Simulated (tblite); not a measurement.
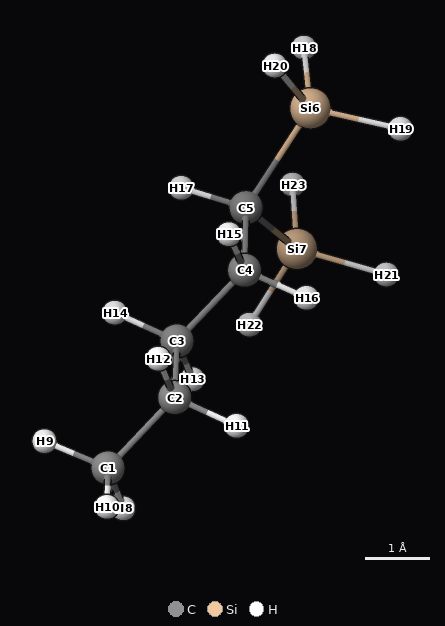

Fig. 1: The starting structure (ball-and-stick view, seen at an oblique angle; atoms are numbered from 1 in the order of the input). Bond lengths as drawn: C–C 1.52 to 1.55 Å, C–H 1.08 to 1.11 Å, C–Si 1.89 Å and H–Si 1.48 to 1.50 Å.

**Geometry relaxation, with input and output: C5H16Si2 (part 1 of 4)**

System: C5H16Si2.
Method: GFN2-xTB geometry optimisation, gas phase (tblite 0.8.0).

It belongs to a series of runs on one base structure; here: terminal F group replaced by H.

### Log
```
step      E/eV     max force
  0    -607.18559    1.125
  1    -607.24126    0.606
  2    -607.26186    0.278
  3    -607.27298    0.343
  4    -607.28373    0.365
  5    -607.29175    0.254
  6    -607.29792    0.214
  7    -607.30265    0.159
  8    -607.30603    0.123
  9    -607.30845    0.110
 10    -607.31059    0.123
 11    -607.31306    0.124
 12    -607.31607    0.156
 13    -607.31923    0.136
 14    -607.32178    0.100
 15    -607.32358    0.090
 16    -607.32521    0.120
 17    -607.32697    0.122
 18    -607.32858    0.082
 19    -607.32976    0.081
 20    -607.33061    0.079
 21    -607.33149    0.073
 22    -607.33255    0.088
 23    -607.33372    0.082
 24    -607.33482    0.072
 25    -607.33573    0.065
 26    -607.33643    0.065
 27    -607.33686    0.050
 28    -607.33707    0.027
 29    -607.33720    0.024
 30    -607.33731    0.027
 31    -607.33742    0.027
 32    -607.33750    0.016
 33    -607.33754    0.015
 34    -607.33759    0.016
 35    -607.33764    0.021
 36    -607.33770    0.019
 37    -607.33775    0.015
 38    -607.33779    0.015
 39    -607.33785    0.023
 40    -607.33792    0.028
 41    -607.33801    0.024
 42    -607.33809    0.017
 43    -607.33815    0.014
 44    -607.33821    0.021
 45    -607.33831    0.025
 46    -607.33843    0.023
 47    -607.33857    0.028
 48    -607.33874    0.028
 49    -607.33894    0.047
 50    -607.33919    0.053
 51    -607.33947    0.040
 52    -607.33976    0.039
 53    -607.34008    0.044
 54    -607.34047    0.048
 55    -607.34085    0.047
 56    -607.34111    0.032
 57    -607.34131    0.030
 58    -607.34152    0.032
 59    -607.34175    0.044
 60    -607.34194    0.041
 61    -607.34212    0.030
 62    -607.34224    0.021
 63    -607.34230    0.020
 64    -607.34237    0.016
 65    -607.34240    0.011
 66    -607.34243    0.012
 67    -607.34247    0.015
 68    -607.34254    0.021
 69    -607.34262    0.019
 70    -607.34270    0.016
 71    -607.34276    0.015
 72    -607.34282    0.017
 73    -607.34289    0.020
 74    -607.34298    0.023
 75    -607.34308    0.021
 76    -607.34317    0.023
 77    -607.34325    0.021
 78    -607.34330    0.018
 79    -607.34334    0.015
 80    -607.34338    0.010
```

### Trajectory as extended XYZ (Å, eV, eV/Å), 35 of the 81 frames kept, from step=0 to step=80
```
23
Properties=species:S:1:pos:R:3:forces:R:3 step=0 energy=-607.18559
C     3.5144   -0.4554   -0.5508   -0.1400   0.0170   0.1290
C     2.3440    0.4436   -0.1378    0.4330  -0.3250   0.4960
C     1.0501   -0.3517   -0.0286   -0.5760   0.4840  -0.1200
C    -0.1233    0.5661    0.3859   -0.0200  -0.7000   0.8400
C    -1.4525   -0.2087    0.5895    0.2200   0.3970  -0.1960
Si   -2.7983    0.8044    1.4452   -0.1460   0.6200   0.9270
Si   -2.3303   -0.7525   -0.9891    0.1290  -0.4560  -0.8290
H     3.3255   -0.8942   -1.5277    0.0030  -0.0360   0.0100
H     3.6662   -1.2644    0.1726   -0.0850   0.2070  -0.1670
H     4.4261    0.1288   -0.6073    0.1210   0.0170  -0.0120
H     2.2372    1.2525   -0.8544   -0.0710   0.0740  -0.1180
H     2.5782    0.8918    0.8430   -0.0950  -0.0780  -0.2730
H     0.8231   -0.8068   -0.9931   -0.0290  -0.0070  -0.0690
H     1.1609   -1.1623    0.6919    0.0180   0.0580   0.1010
H     0.1533    1.0464    1.3451   -0.0910  -0.1870  -0.2560
H    -0.2417    1.3712   -0.3249   -0.1180   0.0860  -0.3380
H    -1.2617   -1.0877    1.2062    0.1360  -0.0300   0.0150
H    -4.0065   -0.0167    1.7142    0.3170   0.2220  -0.1140
H    -3.1500    2.0128    0.6614    0.0520  -0.3040   0.1500
H    -2.2633    1.2663    2.7645   -0.1920  -0.1060  -0.3710
H    -2.6523    0.4117   -1.8511    0.0610  -0.2630   0.2250
H    -1.4406   -1.6586   -1.7510   -0.1850   0.1180   0.0370
H    -3.5634   -1.5093   -0.6693    0.2580   0.1910  -0.0670
23
Properties=species:S:1:pos:R:3:forces:R:3 step=2 energy=-607.26186
C     3.5126   -0.4546   -0.5486    0.0350   0.0400  -0.0550
C     2.3514    0.4371   -0.1293   -0.1410   0.0110  -0.0740
C     1.0370   -0.3422   -0.0290    0.0210  -0.0520   0.0030
C    -0.1262    0.5539    0.4014   -0.1230   0.1020  -0.1170
C    -1.4514   -0.1994    0.5851   -0.2780   0.0130  -0.0100
Si   -2.8008    0.8220    1.4718    0.0760   0.0730   0.1070
Si   -2.3249   -0.7653   -1.0122    0.1330  -0.0580  -0.0670
H     3.3254   -0.8950   -1.5265   -0.0100  -0.0030   0.0330
H     3.6637   -1.2590    0.1682   -0.0260   0.0080  -0.0020
H     4.4291    0.1286   -0.6076    0.0240  -0.0230  -0.0030
H     2.2359    1.2513   -0.8549    0.0030  -0.1080   0.0720
H     2.5760    0.8904    0.8377   -0.0010   0.0150   0.0430
H     0.8216   -0.8059   -0.9953   -0.0550   0.0790   0.0110
H     1.1608   -1.1581    0.6930   -0.0380   0.1110  -0.0080
H     0.1513    1.0410    1.3409   -0.0110  -0.0570   0.0980
H    -0.2450    1.3673   -0.3301   -0.0630  -0.2300   0.0570
H    -1.2580   -1.0865    1.2050    0.0170   0.1210  -0.1010
H    -3.9957   -0.0090    1.7105    0.1720   0.1400  -0.0430
H    -3.1485    2.0031    0.6666    0.0010  -0.1100   0.0880
H    -2.2687    1.2642    2.7557    0.0130   0.0890   0.1640
H    -2.6504    0.4031   -1.8442    0.0230  -0.1120   0.0580
H    -1.4450   -1.6570   -1.7521    0.0730  -0.1480  -0.1930
H    -3.5546   -1.5030   -0.6717    0.1540   0.0990  -0.0590
23
Properties=species:S:1:pos:R:3:forces:R:3 step=5 energy=-607.29175
C     3.5126   -0.4510   -0.5506   -0.0480  -0.0230   0.0280
C     2.3443    0.4344   -0.1286    0.0130   0.0200   0.0290
C     1.0289   -0.3404   -0.0290   -0.0270   0.0020   0.0020
C    -0.1399    0.5519    0.4030    0.0270  -0.0330   0.0190
C    -1.4732   -0.1924    0.5809    0.1540  -0.0240  -0.0130
Si   -2.7912    0.8364    1.4938    0.1340  -0.0470  -0.0380
Si   -2.3055   -0.7783   -1.0284    0.1210  -0.0110   0.0630
H     3.3241   -0.8961   -1.5244   -0.0100   0.0040  -0.0290
H     3.6598   -1.2553    0.1659    0.0020  -0.0240   0.0290
H     4.4331    0.1268   -0.6083   -0.0370   0.0050  -0.0020
H     2.2340    1.2429   -0.8509   -0.0430   0.0720  -0.0640
H     2.5736    0.8901    0.8382   -0.0310  -0.0150   0.0140
H     0.8135   -0.7975   -0.9965   -0.0560   0.0110  -0.0130
H     1.1560   -1.1467    0.6951   -0.0410  -0.0660   0.0550
H     0.1465    1.0308    1.3473   -0.0850  -0.0310  -0.0070
H    -0.2556    1.3473   -0.3320   -0.0710   0.1050  -0.0800
H    -1.2565   -1.0738    1.1938   -0.0780  -0.0330   0.0120
H    -3.9745    0.0087    1.7055   -0.0670  -0.0230   0.0550
H    -3.1487    1.9904    0.6774   -0.0280   0.1290  -0.0150
H    -2.2675    1.2758    2.7759    0.0720   0.1050   0.2200
H    -2.6469    0.3888   -1.8373    0.0210   0.0380  -0.0940
H    -1.4369   -1.6750   -1.7767    0.0850  -0.1120  -0.1400
H    -3.5348   -1.4907   -0.6797   -0.0060  -0.0500  -0.0280
23
Properties=species:S:1:pos:R:3:forces:R:3 step=7 energy=-607.30265
C     3.5097   -0.4507   -0.5501   -0.0330  -0.0270   0.0180
C     2.3405    0.4351   -0.1277    0.0230   0.0050  -0.0050
C     1.0245   -0.3404   -0.0284   -0.0010   0.0140   0.0090
C    -0.1444    0.5509    0.4027    0.0840   0.0270  -0.0150
C    -1.4742   -0.1914    0.5783    0.1530  -0.0300  -0.0050
Si   -2.7778    0.8406    1.5021    0.0120   0.0730   0.1010
Si   -2.2881   -0.7852   -1.0326    0.0300  -0.0500  -0.1180
H     3.3227   -0.8962   -1.5250   -0.0150   0.0140   0.0010
H     3.6579   -1.2553    0.1669   -0.0070  -0.0080   0.0120
H     4.4319    0.1261   -0.6087   -0.0700   0.0000   0.0060
H     2.2303    1.2431   -0.8526   -0.0390   0.0480  -0.0210
H     2.5704    0.8891    0.8399   -0.0370  -0.0080  -0.0040
H     0.8057   -0.7927   -0.9976   -0.0290  -0.0190   0.0090
H     1.1506   -1.1454    0.6991   -0.0410  -0.0530   0.0000
H     0.1385    1.0243    1.3504   -0.0610   0.0230  -0.0350
H    -0.2654    1.3437   -0.3370   -0.0240   0.0980  -0.0060
H    -1.2611   -1.0705    1.1897   -0.0410  -0.1280   0.0850
H    -3.9683    0.0159    1.7070   -0.0160  -0.0060   0.0680
H    -3.1504    1.9930    0.6822    0.0210   0.0810   0.0360
H    -2.2620    1.2884    2.8001    0.0060   0.0100  -0.0310
H    -2.6433    0.3840   -1.8405    0.0680  -0.0170  -0.0650
H    -1.4274   -1.6911   -1.7981   -0.0080   0.0170  -0.0130
H    -3.5251   -1.4884   -0.6857    0.0240  -0.0630  -0.0290
23
Properties=species:S:1:pos:R:3:forces:R:3 step=9 energy=-607.30845
C     3.5062   -0.4521   -0.5490   -0.0110  -0.0010  -0.0060
C     2.3390    0.4361   -0.1282   -0.0170  -0.0080  -0.0210
C     1.0232   -0.3403   -0.0278    0.0200   0.0040  -0.0100
C    -0.1421    0.5528    0.4005   -0.0090   0.0230  -0.0170
C    -1.4671   -0.1937    0.5771   -0.0650  -0.0430   0.0190
Si   -2.7698    0.8455    1.5098   -0.0330   0.0270   0.0170
Si   -2.2775   -0.7908   -1.0397   -0.0230  -0.0100  -0.0550
H     3.3208   -0.8955   -1.5254   -0.0240   0.0010   0.0140
H     3.6565   -1.2563    0.1686   -0.0230   0.0020   0.0000
H     4.4269    0.1258   -0.6085   -0.0360   0.0060   0.0090
H     2.2260    1.2459   -0.8544   -0.0160  -0.0170   0.0340
H     2.5664    0.8883    0.8408   -0.0250   0.0050  -0.0160
H     0.7999   -0.7913   -0.9973   -0.0020  -0.0200   0.0240
H     1.1450   -1.1479    0.7009   -0.0300   0.0110  -0.0480
H     0.1309    1.0231    1.3505    0.0080   0.0690  -0.0100
H    -0.2717    1.3480   -0.3393    0.0210   0.0220   0.0530
H    -1.2662   -1.0762    1.1924    0.0090  -0.0470   0.0310
H    -3.9660    0.0195    1.7126    0.0620   0.0400   0.0610
H    -3.1497    1.9999    0.6873    0.0570   0.0140   0.0860
H    -2.2581    1.2962    2.8122   -0.0020  -0.0170  -0.0940
H    -2.6368    0.3807   -1.8470    0.0880  -0.0490  -0.0440
H    -1.4220   -1.6991   -1.8108   -0.0140   0.0370   0.0110
H    -3.5185   -1.4916   -0.6908    0.0660  -0.0470  -0.0390
23
Properties=species:S:1:pos:R:3:forces:R:3 step=12 energy=-607.31607
C     3.4993   -0.4539   -0.5480   -0.0080   0.0190  -0.0060
C     2.3345    0.4357   -0.1300   -0.0480  -0.0050   0.0290
C     1.0209   -0.3386   -0.0288   -0.0910   0.0020  -0.0040
C    -0.1437    0.5556    0.3988   -0.1110  -0.0410   0.0600
C    -1.4677   -0.2021    0.5783   -0.0730   0.0320   0.0040
Si   -2.7627    0.8527    1.5186    0.0360  -0.0970  -0.1170
Si   -2.2662   -0.7984   -1.0529    0.0200   0.0390   0.1290
H     3.3141   -0.8952   -1.5244   -0.0240  -0.0240  -0.0070
H     3.6504   -1.2571    0.1705   -0.0300   0.0050  -0.0070
H     4.4159    0.1270   -0.6068    0.0360   0.0150   0.0020
H     2.2179    1.2475   -0.8526    0.0060  -0.0200   0.0000
H     2.5574    0.8880    0.8393    0.0040   0.0110   0.0080
H     0.7922   -0.7930   -0.9944    0.0070  -0.0020  -0.0320
H     1.1336   -1.1497    0.6965    0.0120   0.0220  -0.0020
H     0.1228    1.0322    1.3481    0.0390   0.0150  -0.0020
H    -0.2766    1.3572   -0.3349    0.0050  -0.0550   0.0240
H    -1.2712   -1.0883    1.1989    0.0230   0.1030  -0.0760
H    -3.9545    0.0297    1.7308   -0.0070   0.0050   0.0570
H    -3.1393    2.0128    0.7074    0.0450   0.0350   0.0370
H    -2.2516    1.3042    2.8144    0.0560   0.0030  -0.0010
H    -2.6138    0.3698   -1.8641    0.0590   0.0020  -0.0560
H    -1.4160   -1.7043   -1.8261    0.0430  -0.0050  -0.0070
H    -3.5004   -1.5047   -0.7041    0.0020  -0.0580  -0.0330
23
Properties=species:S:1:pos:R:3:forces:R:3 step=14 energy=-607.32178
C     3.4926   -0.4539   -0.5477   -0.0250   0.0160   0.0050
C     2.3266    0.4347   -0.1297   -0.0350   0.0080   0.0310
C     1.0119   -0.3369   -0.0298   -0.0690  -0.0120   0.0090
C    -0.1530    0.5556    0.4016   -0.0020  -0.0110   0.0360
C    -1.4743   -0.2067    0.5794    0.0550   0.0750  -0.0250
Si   -2.7549    0.8536    1.5200    0.0010  -0.0240  -0.0060
Si   -2.2551   -0.8031   -1.0573    0.0220   0.0020   0.0390
H     3.3064   -0.8967   -1.5235   -0.0100  -0.0110  -0.0010
H     3.6424   -1.2570    0.1714   -0.0210   0.0100  -0.0100
H     4.4088    0.1291   -0.6052    0.0160  -0.0070  -0.0050
H     2.2113    1.2468   -0.8505    0.0020   0.0050  -0.0340
H     2.5497    0.8885    0.8385    0.0040   0.0020   0.0270
H     0.7859   -0.7945   -0.9943   -0.0140   0.0270  -0.0480
H     1.1245   -1.1491    0.6922    0.0200  -0.0090   0.0480
H     0.1189    1.0412    1.3460    0.0120  -0.0590   0.0170
H    -0.2807    1.3600   -0.3287   -0.0440  -0.0560  -0.0330
H    -1.2733   -1.0914    1.1989    0.0150   0.0800  -0.0580
H    -3.9442    0.0396    1.7513   -0.0800  -0.0380   0.0430
H    -3.1261    2.0259    0.7285    0.0270   0.0450  -0.0220
H    -2.2421    1.3106    2.8140    0.0780  -0.0160   0.0010
H    -2.5884    0.3594   -1.8829    0.0380   0.0120  -0.0270
H    -1.4081   -1.7082   -1.8392    0.0480   0.0100   0.0370
H    -3.4837   -1.5205   -0.7186   -0.0390  -0.0510  -0.0220
23
Properties=species:S:1:pos:R:3:forces:R:3 step=16 energy=-607.32521
C     3.4876   -0.4526   -0.5475   -0.0220   0.0030   0.0050
C     2.3199    0.4349   -0.1281    0.0060   0.0130  -0.0090
C     1.0037   -0.3372   -0.0298    0.0490  -0.0170   0.0040
C    -0.1582    0.5556    0.4046    0.0720   0.0290  -0.0350
C    -1.4759   -0.2044    0.5785    0.0220   0.0350  -0.0220
Si   -2.7517    0.8525    1.5202   -0.0700   0.0560   0.0800
Si   -2.2485   -0.8053   -1.0571   -0.0230  -0.0260  -0.0700
H     3.3015   -0.8981   -1.5229   -0.0070   0.0140   0.0140
H     3.6367   -1.2562    0.1712   -0.0130   0.0090  -0.0020
H     4.4059    0.1296   -0.6046   -0.0330  -0.0230  -0.0050
H     2.2080    1.2462   -0.8512   -0.0150   0.0020  -0.0110
H     2.5459    0.8890    0.8399   -0.0160  -0.0070   0.0110
H     0.7816   -0.7933   -0.9971   -0.0260   0.0380  -0.0020
H     1.1210   -1.1490    0.6926   -0.0010  -0.0110   0.0270
H     0.1181    1.0423    1.3465    0.0000  -0.0600   0.0350
H    -0.2855    1.3573   -0.3272   -0.0400  -0.0120  -0.0480
H    -1.2731   -1.0874    1.1950    0.0130   0.0040   0.0010
H    -3.9436    0.0427    1.7650   -0.0470  -0.0150   0.0180
H    -3.1170    2.0353    0.7386    0.0200   0.0060  -0.0220
H    -2.2316    1.3124    2.8131    0.0680  -0.0390  -0.0260
H    -2.5721    0.3543   -1.8944    0.0270  -0.0100   0.0100
H    -1.4005   -1.7092   -1.8430    0.0410   0.0220   0.0690
H    -3.4769   -1.5321   -0.7279   -0.0050  -0.0110  -0.0210
23
Properties=species:S:1:pos:R:3:forces:R:3 step=19 energy=-607.32976
C     3.4782   -0.4512   -0.5464    0.0130  -0.0200  -0.0020
C     2.3123    0.4365   -0.1272    0.0280  -0.0010  -0.0190
C     0.9988   -0.3387   -0.0296    0.0340   0.0230  -0.0030
C    -0.1586    0.5580    0.4046   -0.0340  -0.0010  -0.0300
C    -1.4781   -0.1983    0.5752   -0.0690  -0.0340   0.0110
Si   -2.7550    0.8562    1.5277   -0.0060   0.0040  -0.0010
Si   -2.2423   -0.8105   -1.0632   -0.0100   0.0050  -0.0050
H     3.2930   -0.8983   -1.5208   -0.0200   0.0140  -0.0050
H     3.6268   -1.2545    0.1714   -0.0100  -0.0110   0.0220
H     4.3976    0.1279   -0.6045   -0.0120   0.0000  -0.0040
H     2.2008    1.2459   -0.8530   -0.0210   0.0030   0.0200
H     2.5378    0.8888    0.8424   -0.0200   0.0010  -0.0170
H     0.7728   -0.7872   -1.0001    0.0020   0.0060   0.0380
H     1.1156   -1.1500    0.6955   -0.0100   0.0120  -0.0350
H     0.1172    1.0369    1.3508   -0.0060  -0.0120  -0.0150
H    -0.2957    1.3539   -0.3312    0.0390   0.0370  -0.0080
H    -1.2717   -1.0815    1.1899   -0.0140  -0.0160   0.0230
H    -3.9481    0.0461    1.7868    0.0130   0.0390  -0.0110
H    -3.1020    2.0492    0.7501   -0.0120  -0.0320  -0.0070
H    -2.2071    1.3100    2.8098    0.0500  -0.0340   0.0110
H    -2.5460    0.3465   -1.9099   -0.0100   0.0020   0.0090
H    -1.3831   -1.7090   -1.8395    0.0610  -0.0160   0.0510
H    -3.4678   -1.5497   -0.7441    0.0150   0.0280  -0.0230
23
Properties=species:S:1:pos:R:3:forces:R:3 step=21 energy=-607.33149
C     3.4751   -0.4522   -0.5460    0.0030  -0.0060   0.0010
C     2.3113    0.4370   -0.1281   -0.0210  -0.0010   0.0130
C     0.9989   -0.3373   -0.0298   -0.0660   0.0190  -0.0020
C    -0.1609    0.5589    0.4024   -0.0550  -0.0200   0.0150
C    -1.4833   -0.1985    0.5745    0.0090  -0.0110   0.0020
Si   -2.7565    0.8589    1.5319    0.0590  -0.0310  -0.0290
Si   -2.2399   -0.8129   -1.0673    0.0350   0.0110   0.0350
H     3.2880   -0.8972   -1.5204   -0.0150  -0.0060  -0.0150
H     3.6219   -1.2546    0.1732   -0.0050  -0.0110   0.0110
H     4.3930    0.1271   -0.6047    0.0280   0.0050  -0.0040
H     2.1960    1.2463   -0.8524    0.0000   0.0150  -0.0010
H     2.5328    0.8889    0.8420    0.0070   0.0140  -0.0030
H     0.7691   -0.7845   -0.9986    0.0160  -0.0180  -0.0100
H     1.1123   -1.1497    0.6940    0.0030   0.0100  -0.0190
H     0.1156    1.0339    1.3511   -0.0240   0.0030  -0.0390
H    -0.2971    1.3559   -0.3334    0.0390   0.0160   0.0190
H    -1.2726   -1.0812    1.1902   -0.0320   0.0040   0.0050
H    -3.9487    0.0508    1.7951   -0.0040   0.0350  -0.0070
H    -3.0968    2.0526    0.7546   -0.0260  -0.0160  -0.0120
H    -2.1934    1.3065    2.8092    0.0370  -0.0270   0.0210
H    -2.5358    0.3432   -1.9157   -0.0230   0.0180  -0.0050
H    -1.3714   -1.7102   -1.8345    0.0550  -0.0200   0.0440
H    -3.4625   -1.5548   -0.7528   -0.0180   0.0150  -0.0200
23
Properties=species:S:1:pos:R:3:forces:R:3 step=24 energy=-607.33482
C     3.4688   -0.4539   -0.5452   -0.0370   0.0330   0.0030
C     2.3055    0.4386   -0.1283   -0.0430   0.0120   0.0140
C     0.9913   -0.3334   -0.0310   -0.0220  -0.0360  -0.0200
C    -0.1710    0.5589    0.3990    0.0470   0.0030   0.0180
C    -1.4918   -0.1997    0.5730    0.0680   0.0140  -0.0140
Si   -2.7519    0.8604    1.5371    0.0340   0.0040   0.0110
Si   -2.2313   -0.8160   -1.0717    0.0180  -0.0110  -0.0180
H     3.2763   -0.8961   -1.5208    0.0100  -0.0170   0.0210
H     3.6119   -1.2558    0.1774    0.0000   0.0190  -0.0380
H     4.3880    0.1252   -0.6058   -0.0020  -0.0240   0.0040
H     2.1875    1.2489   -0.8512    0.0280   0.0070  -0.0130
H     2.5248    0.8913    0.8413    0.0220   0.0140   0.0140
H     0.7645   -0.7815   -0.9982    0.0090  -0.0270  -0.0660
H     1.1068   -1.1474    0.6890   -0.0060  -0.0100   0.0250
H     0.1090    1.0283    1.3475   -0.0310   0.0470   0.0200
H    -0.2946    1.3608   -0.3347   -0.0290  -0.0170   0.0330
H    -1.2790   -1.0796    1.1912   -0.0230  -0.0110  -0.0030
H    -3.9511    0.0656    1.8089    0.0020   0.0300  -0.0030
H    -3.0913    2.0550    0.7605   -0.0210  -0.0110   0.0050
H    -2.1607    1.2935    2.8098   -0.0060  -0.0250  -0.0180
H    -2.5207    0.3393   -1.9260   -0.0120  -0.0120   0.0060
H    -1.3397   -1.7145   -1.8146    0.0090   0.0050   0.0420
H    -3.4560   -1.5608   -0.7728   -0.0170   0.0150  -0.0220
```

Time and hardware: the GFN2-xTB geometry optimisation behind this (23 atoms in its input) took 1.8 s of wall time on one thread of Intel Xeon at 2.5 GHz, with a peak memory of 0.18 GiB. The host was shared, so the time is rough.
